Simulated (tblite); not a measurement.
## Run report: CHF₃ (charge +1), frequency calculation

The run: frequency calculation of CHF₃, charge +1, multiplicity 2, SMILES FC(F)[F+]. Method and program: GFN2-xTB harmonic vibrations, gas phase (tblite 0.8.0).

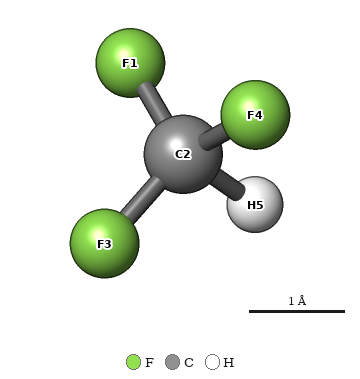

**Figure 1.** The input geometry (ball-and-stick view, seen at a tilt; atoms are numbered from 1 in the order of the input). Bond lengths as drawn: C–F 1.30 Å and C–H 1.21 Å.

Results in brief

```json
{"quantity": "outcome", "value": "converged"}
{"quantity": "total energy", "value": "−440.2084 eV"}
{"quantity": "zero-point energy", "value": "12.2220 kcal/mol"}
{"quantity": "hardware", "value": "1 CPU thread, shared host"}
{"quantity": "peak memory", "value": "0.39 GiB"}
```

Input file
```
{"job": {"kind": "ir", "xc": "GFN2-xTB", "basis": "xTB"}, "charge": 1, "multiplicity": 2}
F      1.111994    -0.612657    -0.360193
C      0.006167    -0.000857    -0.055026
F     -1.062267    -0.696322    -0.310525
F     -0.050852     1.222927    -0.490183
H      0.029445     0.098320     1.147187
```

The first line tells a small driver script what to run in tblite; the rest is the geometry in Å.

Launch command:
```bash
OMP_NUM_THREADS=1 python <driver script> task.json out
```

The program's output
```
mode    cm-1     km/mol
  1     445.7     32.40
  2     445.8     32.39
  3     615.5     62.36
  4     917.0     53.15
  5     917.3     53.31
  6     935.3     11.75
  7    1165.6    183.09
  8    1165.9    182.89
  9    1941.4    288.27
ZPE 51.138  H(298)-E 63.349  G(298)-E -16.704 kJ/mol  S 268.50 J/(mol K)
```

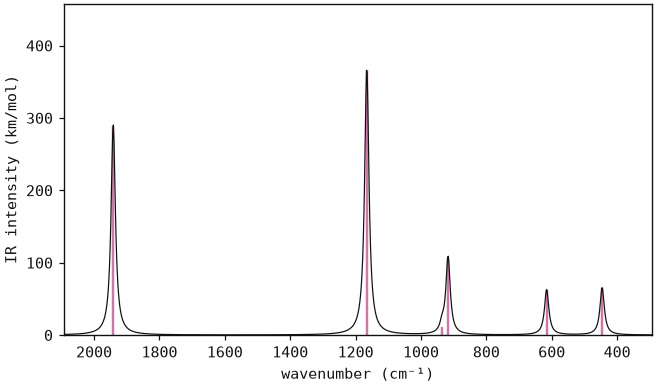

**Figure 2.** Harmonic infrared spectrum, unscaled: sticks (degenerate modes added up, dark ones marked on the axis) with a Lorentzian envelope of 16 cm⁻¹ full width, scaled to the tallest stick. 9 modes from 446 to 1941 cm⁻¹, none imaginary. The strongest line is at 1166 cm⁻¹ (366 km/mol). All modes, in cm⁻¹ (km/mol): 446 (32), 446 (32), 616 (62), 917 (53), 917 (53), 935 (11.8), 1166 (183), 1166 (183), 1941 (288).

The GFN2-xTB harmonic vibrations run behind this (5 atoms in its input) took 0.18 s of wall time on one thread of Arm Neoverse N1. The machine was shared with other jobs.
